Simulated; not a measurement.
# H_i (antibonding, by C) (+1) in a 54-atom cell of SiC (F-43m), part 2 of 2

How does the lattice of SiC (F-43m) respond to H_i (antibonding, by C) at charge +1, and which states lie at the filling edge? The model is a cell of 54 host atoms with 1 H put in.

Plane-wave PAW DFT, r2SCAN, HSE06 and PBE0; relaxation and single points of a defect supercell at fixed charge in a uniform background.

So far: Starting point; Relaxation, r2SCAN.

In doubt: a hybrid run on one k-point (step 3), which bears on gaps, levels and energies.

## 3. Relaxing the atoms, HSE06

Level of this step: plane-wave PAW DFT, HSE06; relaxation of all atoms of a supercell at fixed charge in a uniform background; PAW set soft_1.

A change of functional changes the forces, most of all where a carrier localises, so the structure is relaxed again under HSE06.

The sampling is now one point at (¼, ¼, ¼).

File qp1.hrelax/input.yaml:

```yaml
crystal:
  checkpoint: "../qp1.relax.run"
  host: checkpoint
total_charge: 1
basis:
  ecutwfc: 420
  xc_grid: 2
hamiltonian:
  xc: hse06
  pseudopotentials: { kind: paw, paw: { folder: soft_1 } }
kpoints:
  mp_grid: { grid: [1, 1, 1], shift: [0.25, 0.25, 0.25] }
scf:
  occupations: { method: fixed }
  max_iter: 80
output:
  forces: true
  charged_corrections:
    epsilon: 7.06
    static_epsilon: 10.43
    defect_position: [0.465256, 0.465256, 0.2709]
relax:
  f_tol: 0.03
  max_steps: 40
  escape_saddle: false
checkpoint:
  write: "../qp1.hrelax.run"
  compress: false
  write_wavefunctions: true
  write_every: 100000
```

Started as:

```console
dft run input.yaml --threads 4 --pin off --max-ram 18841MiB --backend cpu --events-out ev --progress --plain --runs-dir out
```

Numbers of over 12 decimals in the logs are rounded to 6 here.

What it wrote:

```text
[...]
Warning: kpoints.mp_grid.shift: disabling space-group detection — at a shift other than 0 and half a step a hybrid functional's run that is held to the crystal's symmetry can end above its lowest state, and by default nothing tells of it, so the full k-mesh [...]
crystal.checkpoint: the structure is that of <dir>, a `relax` run, at its step 15: its result, under r2scan at a charge of 1 e; 55 atoms read, 0 with a starting moment; this deck's functional is hse06; no density is read with it (checkpoint.read); [...]
exact exchange: scf.exx.singularity resolves to wigner_seitz, which cuts the screened interaction at the faces of the exchange supercell's Wigner-Seitz cell, so that each pair interacts once, at the shortest of its separations (the periodic images that this [...]
[...]
davidson cushion auto → on  (no smearing: the cushion is to keep the highest requested band from converging to the state above it; pin scf.eigensolver.cushion to override)
Crystal: 55 atoms, lattice volume = 558.142 Å³
Basis set: ecut = 420 eV, 10969 PW (Γ), exchange–correlation on 128×128×128 points (8 copies of the dense FFT grid, shifted against one another)
Bands: 163, of which v1, the nominal top of the filled ones, is band 108 counted from 1 (107 counted from 0)
Symmetry: 1 space group operations
k-points: 1
[...]
SCF iter   1: F=—  HF=-24016.453492 eV  |F-HF|=—  |Δ(HF+E_count)|=         —  Δρ=1.45e-1  dr2=1.45e2  ethr=1.00e-1  ⟨swp⟩=7.0  Hψ=648  notcnv=0
[...]
SCF iter  12: F=-23971.261136 eV  HF=-23971.261136 eV  |F-HF|=1.86e-9  |Δ(HF+E_count)|=   5.85e-9  Δρ=1.91e-6  dr2=1.58e-8  ethr=2.50e-10  ⟨swp⟩=4.0  Hψ=437  notcnv=0
SCF 1 converged in 12 iterations: F = -23971.261136 eV  dr2 = 1.58e-8
[...]
Exchange kernel: α = 0.2500, screened, ω = 0.2079 Å⁻¹, Wigner–Seitz truncation, v(0) = 810.4318 eV·Å³, q-mesh 1×1×1, nearest image of the exchange supercell L = 9.24 Å, pair-density grid 36×36×36, without the augmentation charges, whose exchange is taken in [...]
Frozen-core exchange: fock
[...]
SCF iter   8: F=-23988.841333 eV  HF=-23988.841334 eV  |F-HF|=1.65e-6  |Δ(HF+E_count)|=   1.40e-5  Δρ=1.02e-5  dr2=2.77e-6  ethr=1.32e-8  ⟨swp⟩=3.0  Hψ=442  notcnv=0
SCF 2 stopped early in 8 iterations: F = -23988.841333 eV  dr2 = 2.77e-6
  Residual-converged pass: ⟨swp⟩=4.0  Hψ=428  notcnv=0  max |occ|·‖R‖ = 6.0e-6 eV (tolerance 6.7e-6 eV)  dr2=2.75e-6  dr2_onsite=1.24e-8  max |Δocc| = 0.0e0
hybrid outer 1: dexx = +7.055e-2 eV, tail = 2.49e-5 eV
SCF iter   1: F=—  HF=-23988.840957 eV  |F-HF|=—  |Δ(HF+E_count)|=         —  Δρ=1.33e-5  dr2=1.46e-6  ethr=5.76e-8  ⟨swp⟩=4.0  Hψ=385  notcnv=0
SCF iter   2: F=-23988.840957 eV  HF=-23988.840957 eV  |F-HF|=2.18e-9  |Δ(HF+E_count)|=   6.95e-8  Δρ=4.57e-6  dr2=7.43e-8  ethr=5.74e-10  ⟨swp⟩=5.0  Hψ=622  notcnv=0
SCF 3 converged in 2 iterations: F = -23988.840957 eV  dr2 = 7.43e-8
[...]
hybrid outer 2: dexx = +2.743e-7 eV, tail = 1.57e-7 eV, Δε = 7.66e-4 eV (about 7.66e-5 eV left of the loop's levels), ΔF = 1.51e-3 eV/Å (tail 6.59e-4)
relax step   1: F+E_penalty+E_count = -23988.84095692 eV  Δ(F+E_penalty+E_count) = +0.000e0 eV  max|allowed force component| = 2.116e-1 eV/Å  Δτ_max = 0.0000 Å  (22 SCF iters, accepted)
[...]
relax step   2: F+E_penalty+E_count = -23988.84799765 eV  Δ(F+E_penalty+E_count) = -7.041e-3 eV  max|allowed force component| = 9.859e-2 eV/Å  Δτ_max = 0.0102 Å  (9 SCF iters, dr2 threshold 2.80e-6 eV, accepted)
[...]
relax step   3: F+E_penalty+E_count = -23988.85157132 eV  Δ(F+E_penalty+E_count) = -3.574e-3 eV  max|allowed force component| = 2.476e-2 eV/Å  Δτ_max = 0.0038 Å  (10 SCF iters, accepted)
hybrid SCF converged: 2 outer / 10 inner (+0 warm-up), last move |dexx| = 1.36e-8 eV, tail = 1.15e-8 eV
Stability not checked: this state was not tested for a lower state beside it, because the functional holds exact exchange (a hybrid, or Hartree-Fock), whose exchange loop this test does not read (fock_operator; see scf.lower_state_search)
Free energy (F): -23988.851571 eV
[...]
Internal energy: -23988.851571 eV  (E = F + TS)
E sigma→0 (E₀):  -23988.851571 eV
Fermi energy:    8.788575 eV
[...]
--- Forces (eV/Å), atoms counted from 1 ---
  atom   1  Si     0.00167593     0.00156181    -0.00257756
  atom   2  C     -0.00075929    -0.00099615     0.00337100
  [... 23 atoms left out ...]
  atom  26  C     -0.00251215    -0.00317970     0.00845045
  atom  27  Si    -0.01057970    -0.01606029     0.00650801
  atom  28  C      0.02477915     0.01825180     0.01420026
  [... 3 atoms left out ...]
  atom  32  C      0.00064919     0.00285498    -0.00386278
  atom  33  Si    -0.00810676     0.00100860    -0.00220959
  [... 9 atoms left out ...]
  atom  43  Si     0.01073142    -0.00903307    -0.00399645
  atom  44  C      0.00401187     0.00257918    -0.00383081
  atom  45  Si     0.00154270    -0.00282301     0.00152665
  [... 3 atoms left out ...]
  atom  49  Si     0.00085285    -0.00259940    -0.00782225
  [... 5 atoms left out ...]
  atom  55  H     -0.02306052    -0.02136991    -0.00833942
  max |Σ_I F_I| component: 1.01e-3 eV/Å
--- Charged-cell corrections in eV (Makov–Payne, q = +1.000 e, ε = 10.430) ---
[...]
E_corr1          = +0.242156  (monopole, q²α_M/2εL)
[...]
--- Band table (eV) ---
[...]
guard bands above this table: 15 of the run's 163 bands. The solve was not asked for them (output.publish_guard_bands: true or output.eigenvalues: true publishes all)
--- Relaxed structure (3 steps of the walk, 3 accepted, 0 SCFs on fresh bases) ---
  F+E_penalty+E_count = -23988.85157132 eV   max|allowed force component| = 2.476e-2 eV/Å
  atoms:
    - { symbol: Si, position: [-0.000602, -0.000260, 0.000544] }
    - { symbol: C, position: [0.083334, 0.083829, 0.083181] }
    [... 23 atoms left out ...]
    - { symbol: C, position: [0.415457, 0.415618, 0.084989] }
    - { symbol: Si, position: [0.324763, 0.322905, 0.333864] }
    - { symbol: C, position: [0.422228, 0.420775, 0.408126] }
    [... 3 atoms left out ...]
    - { symbol: C, position: [0.415739, 0.751338, 0.084812] }
    - { symbol: Si, position: [0.328582, 0.680169, 0.333781] }
    [... 9 atoms left out ...]
    - { symbol: Si, position: [0.667158, 0.331492, 0.000735] }
    - { symbol: C, position: [0.750568, 0.416411, 0.084204] }
    - { symbol: Si, position: [0.677677, 0.329170, 0.332934] }
    [... 3 atoms left out ...]
    - { symbol: Si, position: [0.666928, 0.667368, 0.000767] }
    [... 5 atoms left out ...]
    - { symbol: H, position: [0.443070, 0.465558, 0.266021] }
```

Run time: 2.1 min. Hardware: 4 threads of Arm Neoverse V2, shared host; peak memory 1.2 GiB; 7.4 min of CPU time.

Relaxation path:

| step | energy less that of the first step (eV) | largest force component (eV/Å) |
| --- | --- | --- |
| 1 | 0.0000 | 0.2116 |
| 2 | -0.0070 | 0.0986 |
| 3 | -0.0106 | 0.0248 |

The atoms that moved most (Å):

| atom | dx | dy | dz | length |
| --- | --- | --- | --- | --- |
| C28 | -0.009 | -0.009 | 0.005 | 0.013 |
| H55 | -0.008 | -0.005 | -0.006 | 0.011 |
| Si27 | -0.005 | -0.004 | -0.003 | 0.007 |
| Si25 | -0.004 | -0.004 | -0.002 | 0.006 |
| C32 | 0.006 | 0.001 | 0.002 | 0.006 |
| C54 | 0.004 | 0.004 | 0.001 | 0.006 |
| C52 | 0.003 | 0.004 | 0.002 | 0.006 |
| C16 | 0.004 | 0.004 | 0.002 | 0.006 |

The largest force component ends at 0.0248 eV/Å, within the tolerance of 0.03 eV/Å. The energy fell by 0.01 eV.

Neighbours of H55 at the end:

| atom | distance (Å) |
| --- | --- |
| C28 | 1.103 |
| Si27 | 1.804 |
| Si33 | 1.982 |
| C26 | 2.096 |
| Si45 | 2.121 |
| C32 | 2.275 |
| C44 | 2.409 |
| Si31 | 2.568 |

## 4. Single point on the relaxed structure

Defect states can disperse in a cell of this size, so the energy is taken again at a 2×2×2 shifted mesh, on the relaxed structure. This run also reports how far each state near the gap is spread.

The sampling is now a 2×2×2 shifted mesh.

File qp1.hyb/input.yaml:

```yaml
crystal:
  checkpoint: "../qp1.hrelax.run"
  host: checkpoint
total_charge: 1
basis:
  ecutwfc: 420
  xc_grid: 2
hamiltonian:
  xc: hse06
  pseudopotentials: { kind: paw, paw: { folder: soft_1 } }
kpoints:
  mp_grid: { grid: [2, 2, 2], shift: [0.5, 0.5, 0.5] }
scf:
  occupations: { method: fixed }
  max_iter: 80
output:
  forces: true
  charged_corrections:
    epsilon: 7.06
    static_epsilon: 10.43
    defect_position: [0.465256, 0.465256, 0.2709]
  eigenvalues: true
  eigenstates: { localisation: true }
  populations: true
checkpoint:
  read: "../qp1.hrelax.run"
  write: "../qp1.hyb.run"
  compress: false
  write_wavefunctions: false
  write_every: 100000
```

What it wrote:

```text
[...]
Crystal: 55 atoms, lattice volume = 558.142 Å³
Basis set: ecut = 420 eV, 10969 PW (Γ), exchange–correlation on 128×128×128 points (8 copies of the dense FFT grid, shifted against one another)
Bands: 163, of which v1, the nominal top of the filled ones, is band 108 counted from 1 (107 counted from 0)
Symmetry: 1 space group operations
[...]
k-points: 4 of 8 (time reversal used)
[...]
Stability of the state it starts from, as read at its close in the unpolarized treatment: not read, because the functional holds exact exchange (a hybrid, or Hartree-Fock), whose exchange loop this test does not read (fock_operator)
[...]
SCF iter   5: F=-23977.701904 eV  HF=-23977.701930 eV  |F-HF|=2.64e-5  |Δ(HF+E_count)|=   3.72e-3  Δρ=9.43e-5  dr2=5.74e-5  ethr=2.47e-8  ⟨swp⟩=5.2  Hψ=4128  notcnv=0
SCF 1 stopped early in 5 iterations: F = -23977.701904 eV  dr2 = 5.74e-5
[...]
Frozen-core exchange: fock
[...]
[... 3 atoms left out ...]
  atom  49  Si     0.05698992     0.05942458     0.03439801
  [... 5 atoms left out ...]
  atom  55  H     -0.13990118    -0.17265589     0.13461289
  max |Σ_I F_I| component: 8.16e-5 eV/Å
--- Charged-cell corrections in eV (Makov–Payne, q = +1.000 e, ε = 7.060 of the electrons, 10.430 with the ions) ---
[...]
E_corr1          = +0.357746  (monopole, q²α_M/2εL)
  F Makov-Payne    = n/a  (the rows are of the electrons' constant alone; dft place-levels tells what screens the charge)
[...]
--- Band table (eV) ---
[...]
[... further k-points left out ...]
--- Löwdin populations: 55 sites ---
  site symbol       q [e]
     0     Si      2.9520
     1      C      4.9470
  [... 23 atoms left out ...]
    25      C      4.9505
    26     Si      2.9039
    27      C      4.9311
  [... 3 atoms left out ...]
    31      C      4.9505
    32     Si      2.9267
  [... 9 atoms left out ...]
    42     Si      2.9628
    43      C      4.9499
    44     Si      2.9379
  [... 3 atoms left out ...]
    48     Si      2.9611
  [... 5 atoms left out ...]
    54      H      0.7120
  spilling = 0.009919 (of n_electrons = 216.000000)
[key lines of the parts left out:]
Free energy (F): -23994.838417 eV
Fermi energy:    8.783127 eV
```

It took 5.1 min on 4 threads; peak memory 6.1 GiB.

Under HSE06 at a 2×2×2 shifted mesh the largest force component on this structure is 0.26 eV/Å, so it isn't at rest in these settings.

States next to the filling edge at the first k-point, on the run's own zero (eigenstates.tsv). The participation number counts the atoms that a state is spread over, of 55; bands count from 0.

| spin | band | energy (eV) | occupation | participation | largest share on | share |
| --- | --- | --- | --- | --- | --- | --- |
| both | 102 | 8.014 | 2.00 | 38.3 | C40 | 0.04 |
| both | 103 | 8.172 | 2.00 | 39.8 | C2 | 0.05 |
| both | 104 | 8.216 | 2.00 | 42.2 | C6 | 0.03 |
| both | 105 | 8.229 | 2.00 | 42.7 | C2 | 0.04 |
| both | 106 | 8.764 | 2.00 | 39.1 | C42 | 0.04 |
| both | 107 | 8.783 | 2.00 | 40.0 | C50 | 0.04 |
| both | 108 | 12.219 | 0.00 | 48.4 | Si27 | 0.04 |
| both | 109 | 12.317 | 0.00 | 50.1 | Si29 | 0.03 |
| both | 110 | 12.333 | 0.00 | 50.9 | Si7 | 0.03 |
| both | 111 | 12.948 | 0.00 | 44.3 | Si29 | 0.06 |
| both | 112 | 13.050 | 0.00 | 51.8 | Si29 | 0.03 |

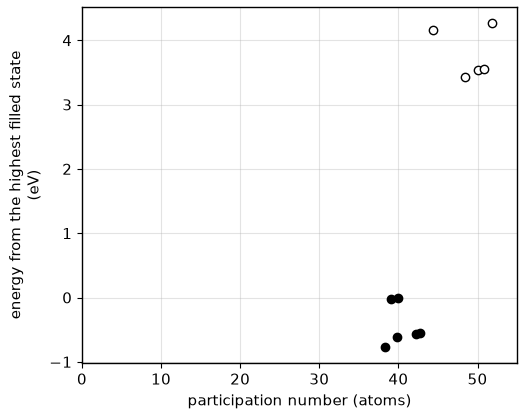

States next to the filling edge at the first k-point: energy against spread. Filled marks are occupied, open marks empty.

Under HSE06 at the first k-point of a 2×2×2 shifted mesh, the highest filled state is spread over 40 of 55 atoms, and the lowest empty one, 3.44 eV above it, is spread over 48 of 55 atoms.

Valence electrons by atom (Löwdin), nearest atoms first, with the excess over far atoms of the same element, which can also hold differences between inequivalent host sites (the log counts sites from 0):

| atom | distance from the centre (Å) | electrons | excess |
| --- | --- | --- | --- |
| H55 | 0.23 | 0.712 | - |
| C28 | 1.04 | 4.931 | -0.016 |
| Si45 | 1.92 | 2.938 | -0.013 |
| Si33 | 1.95 | 2.927 | -0.024 |
| Si27 | 1.99 | 2.904 | -0.047 |
| C26 | 2.27 | 4.950 | 0.004 |
| C44 | 2.27 | 4.950 | 0.003 |
| C32 | 2.28 | 4.950 | 0.004 |

## 5. Single point, PBE0

PBE0 on the same structure is run to see how far the result rests on the functional.

qp1.hyb2/input.yaml, as its differences from qp1.hyb/input.yaml of step 4:

```diff
@@ -8,3 +8,3 @@
 hamiltonian:
-  xc: hse06
+  xc: pbe0
   pseudopotentials: { kind: paw, paw: { folder: soft_1 } }
@@ -22,7 +22,5 @@
   eigenvalues: true
-  eigenstates: { localisation: true }
-  populations: true
 checkpoint:
   read: "../qp1.hrelax.run"
-  write: "../qp1.hyb.run"
+  write: "../qp1.hyb2.run"
   compress: false
```

What it wrote:

```text
[...]
Warning: checkpoint.read: hamiltonian.xc differs: saved hse06, current pbe0; the SCF iterates under this deck's functional from the saved state
Warning: checkpoint.read: where the exact-exchange loop starts from the saved orbitals it accepts no state on its first cycle, because this run solves another Hamiltonian than the state is shown to have been converged in: a small first step does not show that [...]
[...]
Crystal: 55 atoms, lattice volume = 558.142 Å³
Basis set: ecut = 420 eV, 10969 PW (Γ), exchange–correlation on 128×128×128 points (8 copies of the dense FFT grid, shifted against one another)
Bands: 163, of which v1, the nominal top of the filled ones, is band 108 counted from 1 (107 counted from 0)
Symmetry: 1 space group operations
[...]
k-points: 4 of 8 (time reversal used)
[...]
E sigma→0 (E₀):  -24001.104370 eV
Fermi energy:    8.406039 eV
[...]
--- Forces (eV/Å), atoms counted from 1 ---
  atom   1  Si     0.05648997     0.05715894     0.06289366
  atom   2  C     -0.05328199    -0.05328936    -0.05991479
  [... 23 atoms left out ...]
  atom  26  C     -0.08899391    -0.09233766    -0.02107265
  atom  27  Si     0.04619948     0.04111175     0.03136756
  atom  28  C      0.25250280     0.25376040    -0.13910556
  [... 3 atoms left out ...]
  atom  32  C     -0.14098740    -0.05232677    -0.05272924
  atom  33  Si     0.04422481     0.09344572     0.01138647
  [... 9 atoms left out ...]
  atom  43  Si     0.07886759     0.04463844     0.06099936
  atom  44  C     -0.04239767    -0.12234437    -0.04688356
  atom  45  Si     0.08142280     0.05821457     0.03930451
  [... 3 atoms left out ...]
  atom  49  Si     0.05712392     0.05956276     0.03547752
  [... 5 atoms left out ...]
  atom  55  H     -0.13351497    -0.16584181     0.12901841
  max |Σ_I F_I| component: 2.58e-4 eV/Å
[...]
E_corr1          = +0.357746  (monopole, q²α_M/2εL)
[...]
--- Band table (eV) ---
[...]
[... further k-points left out ...]
[key lines of the parts left out:]
Free energy (F): -24001.104370 eV
```

It took 5 min on 4 threads; peak memory 6.2 GiB; 19 min of CPU time.

Under PBE0 at a 2×2×2 shifted mesh the largest force component on this structure is 0.25 eV/Å, so it isn't at rest in these settings. Filled and empty levels lie 3.57 eV apart.

## 6. Summary of results

| Item | Value |
| --- | --- |
| charge | +1 |
| total moment | none, the run has no spin polarisation |
| energy gained in the first finished relaxation of this state as set up | 2.39 eV, from the start as set up |
| largest displacement from the places given at the start (HSE06) | 0.23 Å, counted against the far atoms |
| neighbours of H55 (HSE06) | C 1.10, Si 1.80, Si 1.98, C 2.10, Si 2.12, C 2.28 Å |
| highest filled state at the first k-point | spread over 40 of 55 atoms |
| lowest empty state at the first k-point | 3.44 eV above it, spread over 48 of 55 atoms |

What this shows: At charge +1 the cell relaxes by 2.39 eV from its start (a figure that depends in part on that start) in its first finished relaxation; after the last one (HSE06) atoms stand up to 0.23 Å from the places given at the start; at the first k-point the highest filled state is spread over 40 of 55 atoms and the lowest empty one lies 3.44 eV above it. The energy fell by 2.390 eV from the randomly displaced start; against the sites as typed, H55 ends farthest off, by 0.22 Å, once the mean shift is taken out. Under HSE06, first to last step the energy falls by 0.011 eV; the largest move, 0.013 Å, is that of C28. Under HSE06 at a 2×2×2 shifted mesh the largest force component on this structure is 0.26 eV/Å, so it isn't at rest in these settings. What this leaves open: the structures are those of HSE06; force components of up to 0.25 eV/Å remain in a run at the final settings.

[Logs are printed without paths, hosts, clocks, repeated set-up lines and the standing remarks that a program may print on its own settings, such as how far it seeks lower states.]

[Hosts, paths, dates, database ids (printed as entryN), source tags and the programs' standing remarks are cut or masked in the printed files.]

[A defect's name tells the site on which it was built; relaxed atoms can leave that site.]

[For some hosts the program warned that the k-mesh of the response run may be too coarse for force constants and the static dielectric constant; such warnings are not shown here.]
